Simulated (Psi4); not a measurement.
## Run report: SiHBrClO, single-point calculation

The run: single-point calculation of SiHBrClO, multiplicity 2. Method and program: wB97X-D/cc-pVTZ, UKS (Psi4 1.11).

The geometry comes from this level: PBE0-D4/def2-TZVP.

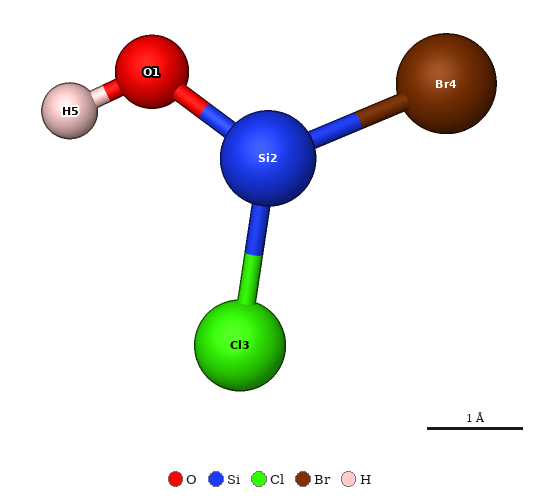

*The input geometry (ball-and-stick view, seen on its broad side; atoms are numbered from 1 in the order of the input).*

Bond lengths as drawn: Br–Si 2.22 Å, Cl–Si 2.06 Å, H–O 0.96 Å and O–Si 1.63 Å.

## The input (job.inp)
```
memory 1600 mb

molecule molecule1 {
  0 2
  O      0.582400     0.855200    -0.667700
  Si    -0.211800     0.137700     0.566000
  Cl    -1.682500    -1.093300    -0.190400
  Br     1.283500    -1.027400     1.711800
  H      0.078300     1.054200    -1.461100
  units angstrom
  symmetry c1
}

set basis cc-pVTZ
set reference uks
set scf_type df
set damping_percentage 30

energy_value = energy('wb97x-d')
```

Run on 1 thread of Intel Xeon (Sapphire Rapids), 16 GiB of memory available, shared host.

Command:
```bash
psi4 -n 1 job.inp job.out
```

## What the program printed
```
Psi4 1.11 release

   => Loading Basis Set <=

    Name: CC-PVTZ
    Role: ORBITAL
    Keyword: BASIS

   => WB97X-D: Empirical Dispersion <=

    Chai and Head-Gordon Dispersion Correction

        s6 =       1.000000

         ---------------------------------------------------------
                                   SCF
                              UKS Reference
                        1 Threads,   1525 MiB Core
         ---------------------------------------------------------

  ==> Geometry <==

    Molecular point group: c1
    Full point group: C1

    Geometry (in Angstrom), charge = 0, multiplicity = 2:

       Center              X                  Y                   Z               Mass
    ------------   -----------------  -----------------  -----------------  -----------------
         O            0.293318749024     1.489180088805    -1.499320556121    15.994914619570
         SI          -0.500881250976     0.771680088805    -0.265620556121    27.976926534650
         CL          -1.971581250976    -0.459319911195    -1.022020556121    34.968852682000
         BR           0.994418749024    -0.393419911195     0.880179443879    78.918337600000
         H           -0.210781250976     1.688180088805    -2.292720556121     1.007825032230

  Running in c1 symmetry.

  Rotational constants: A =      0.15569  B =      0.04981  C =      0.03929 [cm^-1]
  Rotational constants: A =   4667.49147  B =   1493.14479  C =   1177.89880 [MHz]
  Nuclear repulsion =  390.455039153259690

  Charge       = 0
  Multiplicity = 2
  Electrons    = 75
  Nalpha       = 38
  Nbeta        = 37

  ==> Algorithm <==

  SCF Algorithm Type is DF.
  DIIS enabled.
  MOM disabled.
  Fractional occupation disabled.
  Guess Type is SAD.
  Energy threshold   = 1.00e-06
  Density threshold  = 1.00e-06
  Integral threshold = 1.00e-12

  ==> Primary Basis <==

  Basis Set: CC-PVTZ
    Blend: CC-PVTZ
    Number of shells: 55
    Number of basis functions: 155
    Number of Cartesian functions: 177
    Spherical Harmonics?: true
    Max angular momentum: 3

  ==> DFT Potential <==

   => LibXC <=

    Version 7.1.2

   => Composite Functional: WB97X-D <=

    wB97X-D Hyb-GGA Exchange-Correlation Functional

    Deriv               =              1
    GGA                 =           TRUE
    Meta                =          FALSE

    Exchange Hybrid     =           TRUE
    MP2 Hybrid          =          FALSE

   => Exchange-Correlation Functionals <=

    1.0000   wB97X-D range-separated functional

   => Exact (HF) Exchange <=

    0.7780            HF,LR [omega = 0.2000]
    0.2220               HF

   => LibXC Density Thresholds  <==

    XC_HYB_GGA_XC_WB97X_D:  1.00E-14

   => Molecular Quadrature <=

    Radial Scheme          =       TREUTLER
    Pruning Scheme         =           NONE
    Nuclear Scheme         =       TREUTLER

    Blocking Scheme        =         OCTREE
    BS radius alpha        =              1
    Pruning alpha          =              1
    Radial Points          =             75
    Spherical Points       =            302
    Total Points           =         106638
    Total Blocks           =            865
    Max Points             =            256
    Max Functions          =            155
    Weights Tolerance      =       1.00E-15

   => Loading Basis Set <=

    Name: (CC-PVTZ AUX)
    Role: JKFIT
    Keyword: DF_BASIS_SCF

  ==> Integral Setup <==

  DFHelper Memory: AOs need 0.305 GiB; user supplied 0.730 GiB.
  SCF_SUBTYPE=INCORE selected. In-core MEM_DF algorithm will be used.
  Using in-core AOs.

  ==> MemDFJK: Density-Fitted J/K Matrices <==

    J tasked:                   Yes
    K tasked:                   Yes
    wK tasked:                  Yes
    Omega:                2.000E-01
    Memory [MiB]:               747
    Algorithm:                 Core
    Schwarz Cutoff:           1E-12
    Mask sparsity (%):       0.7242
    Fitting Condition:        1E-10

   => Auxiliary Basis Set <=

  Basis Set: (CC-PVTZ AUX)
    Blend: CC-PVTZ-JKFIT
    Number of shells: 160
    Number of basis functions: 558
    Number of Cartesian functions: 690
    Spherical Harmonics?: true
    Max angular momentum: 4

  Cached 100.0% of DFT collocation blocks in 0.388 [GiB].

  Minimum eigenvalue in the overlap matrix is 1.9783171326E-03.
  Reciprocal condition number of the overlap matrix is 3.8861189378E-04.
    Using symmetric orthogonalization.

  ==> Pre-Iterations <==

  SCF Guess: Superposition of Atomic Densities via on-the-fly atomic UHF (no occupation information).

   -------------------------
    Irrep   Nso     Nmo
   -------------------------
     A        155     155
   -------------------------
    Total     155     155
   -------------------------

  ==> Iterations <==

                           Total Energy        Delta E     RMS |[F,P]|

   @DF-UKS iter SAD: -3398.08412903147246   -3.39808e+03   0.00000e+00
   @DF-UKS iter   1: -3399.54047854704413   -1.45635e+00   8.27270e-03 ADIIS/DIIS
   @DF-UKS iter   2: -3399.57106958768554   -3.05910e-02   7.39924e-03 ADIIS/DIIS/DAMP=30%
   @DF-UKS iter   3: -3397.48646361401279    2.08461e+00   1.34073e-03 ADIIS/DIIS/DAMP=30%
   @DF-UKS iter   4: -3399.22856254724820   -1.74210e+00   9.55943e-04 ADIIS/DIIS/DAMP=30%
   @DF-UKS iter   5: -3399.66204502401251   -4.33482e-01   4.75556e-04 ADIIS/DIIS/DAMP=30%
   @DF-UKS iter   6: -3399.74444266657201   -8.23976e-02   1.95256e-04 ADIIS/DIIS/DAMP=30%
   @DF-UKS iter   7: -3399.82243411203581   -7.79914e-02   7.42585e-05 DIIS/DAMP=30%
   @DF-UKS iter   8: -3399.88984002234656   -6.74059e-02   5.12711e-05 DIIS/DAMP=30%
   @DF-UKS iter   9: -3399.90121390475224   -1.13739e-02   3.28639e-05 DIIS/DAMP=30%
   @DF-UKS iter  10: -3399.90543205518088   -4.21815e-03   2.22347e-05 DIIS/DAMP=30%
   @DF-UKS iter  11: -3399.90763086656034   -2.19881e-03   1.29616e-05 DIIS/DAMP=30%
   @DF-UKS iter  12: -3399.90866412772675   -1.03326e-03   6.78997e-06 DIIS/DAMP=30%
   @DF-UKS iter  13: -3399.90954340752387   -8.79280e-04   3.75185e-06 DIIS/DAMP=30%
   @DF-UKS iter  14: -3399.90979365490102   -2.50247e-04   8.20696e-07 DIIS/DAMP=30%
   @DF-UKS iter  15: -3399.91055995626493   -7.66301e-04   7.86028e-07 DIIS/DAMP=30%
   @DF-UKS iter  16: -3399.91054795616492    1.20001e-05   1.52508e-07 DIIS/DAMP=30%
   @DF-UKS iter  17: -3399.91068108843092   -1.33132e-04   2.30730e-07 DIIS/DAMP=30%
   @DF-UKS iter  18: -3399.91069444799223   -1.33596e-05   1.49116e-07 DIIS/DAMP=30%
   @DF-UKS iter  19: -3399.91068782599677    6.62200e-06   9.83936e-08 DIIS/DAMP=30%
   @DF-UKS iter  20: -3399.91069534474946   -7.51875e-06   7.26353e-08 DIIS/DAMP=30%
   @DF-UKS iter  21: -3399.91069362234475    1.72240e-06   2.69208e-08 DIIS/DAMP=30%
   @DF-UKS iter  22: -3399.91069960610139   -5.98376e-06   1.97304e-08 DIIS/DAMP=30%
   @DF-UKS iter  23: -3399.91070060986067   -1.00376e-06   1.14174e-08 DIIS/DAMP=30%
   @DF-UKS iter  24: -3399.91070128679803   -6.76937e-07   2.78239e-09 DIIS/DAMP=30%
  Energy and wave function converged.

  ==> Post-Iterations <==

   Electrons on quadrature grid:
      Nalpha   =   38.0000002729 ; deviation = 2.729e-07
      Nbeta    =   37.0000006521 ; deviation = 6.521e-07
      Ntotal   =   75.0000009250 ; deviation = 9.250e-07

   @Spin Contamination Metric:   2.458473202E-03
   @S^2 Expected:                7.500000000E-01
   @S^2 Observed:                7.524584732E-01
   @S   Expected:                5.000000000E-01
   @S   Observed:                5.000000000E-01

    Orbital Energies [Eh]
    ---------------------

    Alpha Occupied:

       1A   -483.144975     2A   -101.739304     3A    -66.381170
       4A    -62.693458     5A    -56.483874     6A    -56.481557
       7A    -56.481391     8A    -19.291789     9A     -9.600990
      10A     -8.829820    11A     -7.346796    12A     -7.341195
      13A     -7.340819    14A     -6.648137    15A     -6.640750
      16A     -6.640313    17A     -5.482693    18A     -3.828434
      19A     -3.827479    20A     -3.825815    21A     -2.753313
      22A     -2.751219    23A     -2.750903    24A     -2.745095
      25A     -2.745084    26A     -1.147476    27A     -0.944877
      28A     -0.887775    29A     -0.678704    30A     -0.577452
      31A     -0.509588    32A     -0.492693    33A     -0.473971
      34A     -0.441671    35A     -0.428755    36A     -0.400500
      37A     -0.393582    38A     -0.306283

    Alpha Virtual:

      39A      0.071247    40A      0.082529    41A      0.092647
      42A      0.140589    43A      0.207155    44A      0.240781
      45A      0.244638    46A      0.271669    47A      0.283306
      48A      0.292542    49A      0.309917    50A      0.321559
      51A      0.347649    52A      0.365504    53A      0.384871
      54A      0.411077    55A      0.430404    56A      0.441166
      57A      0.461983    58A      0.471258    59A      0.498253
      60A      0.515120    61A      0.540295    62A      0.578535
      63A      0.609688    64A      0.619885    65A      0.658030
      66A      0.669518    67A      0.700883    68A      0.714774
      69A      0.738969    70A      0.768051    71A      0.820347
      72A      0.843177    73A      0.895350    74A      0.962703
      75A      1.003662    76A      1.051411    77A      1.066933
      78A      1.086647    79A      1.112982    80A      1.140847
      81A      1.187703    82A      1.199702    83A      1.225353
      84A      1.256698    85A      1.282932    86A      1.326318
      87A      1.376785    88A      1.404569    89A      1.505450
      90A      1.563446    91A      1.569518    92A      1.620872
      93A      1.657932    94A      1.700505    95A      1.710163
      96A      1.722503    97A      1.821083    98A      1.832738
      99A      1.837928   100A      1.855816   101A      1.903021
     102A      1.916919   103A      1.956689   104A      1.978067
     105A      2.003943   106A      2.012510   107A      2.028997
     108A      2.069513   109A      2.080019   110A      2.112735
     111A      2.128552   112A      2.152137   113A      2.170992
     114A      2.196027   115A      2.234914   116A      2.260419
     117A      2.283932   118A      2.290613   119A      2.321715
     120A      2.341643   121A      2.357999   122A      2.378735
     123A      2.566441   124A      2.597413   125A      2.617280
     126A      2.767847   127A      2.879259   128A      3.129459
     129A      3.304013   130A      3.333885   131A      3.433057
     132A      3.575098   133A      3.784114   134A      3.811111
     135A      3.829088   136A      3.942279   137A      4.157421
     138A      4.211101   139A      4.479736   140A      4.658757
     141A      5.012286   142A      5.060759   143A      5.255643
     144A      5.267563   145A      5.499143   146A      5.532165
     147A      6.484064   148A      6.578249   149A      6.602861
     150A      6.619738   151A      6.708177   152A      6.738476
     153A      7.079189   154A      7.266445   155A     11.149304

    Beta Occupied:

       1A   -483.144536     2A   -101.738422     3A    -66.377925
       4A    -62.693151     5A    -56.483010     6A    -56.481198
       7A    -56.481152     8A    -19.289223     9A     -9.600004
      10A     -8.829220    11A     -7.344551    12A     -7.340206
      13A     -7.339882    14A     -6.646793    15A     -6.640244
      16A     -6.640049    17A     -5.478839    18A     -3.825115
      19A     -3.824049    20A     -3.820384    21A     -2.752480
      22A     -2.750446    23A     -2.750252    24A     -2.744843
      25A     -2.744833    26A     -1.140803    27A     -0.938955
      28A     -0.880953    29A     -0.670255    30A     -0.564760
      31A     -0.500322    32A     -0.476650    33A     -0.462215
      34A     -0.434504    35A     -0.425613    36A     -0.394751
      37A     -0.391219

    Beta Virtual:

      38A     -0.062322    39A      0.083066    40A      0.089026
      41A      0.108247    42A      0.145835    43A      0.208852
      44A      0.241824    45A      0.245075    46A      0.277938
      47A      0.287579    48A      0.296335    49A      0.323824
      50A      0.334177    51A      0.349447    52A      0.368000
      53A      0.387484    54A      0.416112    55A      0.433081
      56A      0.445124    57A      0.466378    58A      0.474299
      59A      0.503436    60A      0.526834    61A      0.543314
      62A      0.584418    63A      0.611751    64A      0.623104
      65A      0.663836    66A      0.672062    67A      0.711533
      68A      0.720504    69A      0.744567    70A      0.772314
      71A      0.828904    72A      0.847513    73A      0.897137
      74A      0.969252    75A      1.004359    76A      1.058191
      77A      1.079072    78A      1.095849    79A      1.118760
      80A      1.151168    81A      1.200182    82A      1.212557
      83A      1.236713    84A      1.267866    85A      1.300099
      86A      1.341008    87A      1.389396    88A      1.410402
      89A      1.511448    90A      1.566280    91A      1.572236
      92A      1.626698    93A      1.667070    94A      1.706497
      95A      1.717213    96A      1.727392    97A      1.823300
      98A      1.835395    99A      1.840663   100A      1.858058
     101A      1.906109   102A      1.919703   103A      1.963687
     104A      1.983297   105A      2.007115   106A      2.017121
     107A      2.034404   108A      2.074014   109A      2.085528
     110A      2.116451   111A      2.132540   112A      2.154362
     113A      2.175479   114A      2.201473   115A      2.239862
     116A      2.271759   117A      2.288094   118A      2.295057
     119A      2.327044   120A      2.346403   121A      2.361955
     122A      2.384674   123A      2.570146   124A      2.601073
     125A      2.625004   126A      2.771070   127A      2.885278
     128A      3.134441   129A      3.304914   130A      3.334983
     131A      3.436507   132A      3.578423   133A      3.787178
     134A      3.813463   135A      3.830797   136A      3.943585
     137A      4.158838   138A      4.213949   139A      4.482726
     140A      4.662784   141A      5.015246   142A      5.063939
     143A      5.261398   144A      5.273095   145A      5.503243
     146A      5.536697   147A      6.490322   148A      6.584772
     149A      6.605910   150A      6.627008   151A      6.712132
     152A      6.742394   153A      7.083428   154A      7.270045
     155A     11.152768

    Final Occupation by Irrep:
              A
    DOCC [    37 ]
    SOCC [     1 ]
    NA   [    38 ]
    NB   [    37 ]

  @DF-UKS Final Energy: -3399.91070128679803

   => Energetics <=

    Nuclear Repulsion Energy =            390.4550391532596905
    One-Electron Energy =               -5502.1475370140178711
    Two-Electron Energy =                1822.4757032469799469
    DFT Exchange-Correlation Energy =    -110.6928118523845654
    Empirical Dispersion Energy =          -0.0010948206343496
    VV10 Nonlocal Energy =                  0.0000000000000000
    Total Energy =                      -3399.9107012867980302

  UHF NO Occupations:
  HONO-2 :   36  A 1.9998062
  HONO-1 :   37  A 1.9991796
  HONO-0 :   38  A 1.0000000
  LUNO+0 :   39  A 0.0008204
  LUNO+1 :   40  A 0.0001938
  LUNO+2 :   41  A 0.0001186
  LUNO+3 :   42  A 0.0000268

Computation Completed

Properties will be evaluated at   0.000000,   0.000000,   0.000000 [a0]

Properties computed using the SCF density matrix

 Multipole Moments:

 ------------------------------------------------------------------------------------
     Multipole            Electronic (a.u.)      Nuclear  (a.u.)        Total (a.u.)
 ------------------------------------------------------------------------------------

 L = 1.  Multiply by 2.5417464519 to convert [e a0] to [Debye]
 Dipole X            :          6.5096985           -6.7818374           -0.2721389
 Dipole Y            :         -4.8839853            5.3422683            0.4582831
 Dipole Z            :          8.1733117           -8.6436861           -0.4703744
 Magnitude           :                                                    0.7108692

 ------------------------------------------------------------------------------------

	total time  =         29 seconds =       0.48 minutes

    Psi4 run time: 0:00:29.48
```

## Results in brief

- outcome: converged
- total energy: −3399.910701 hartree
- dispersion energy: −0.001095 hartree
- basis functions: 155
- ⟨S²⟩: 0.752
- dipole moment: 1.81 D
- wall time: 31 s
- peak memory: 1.3 GiB
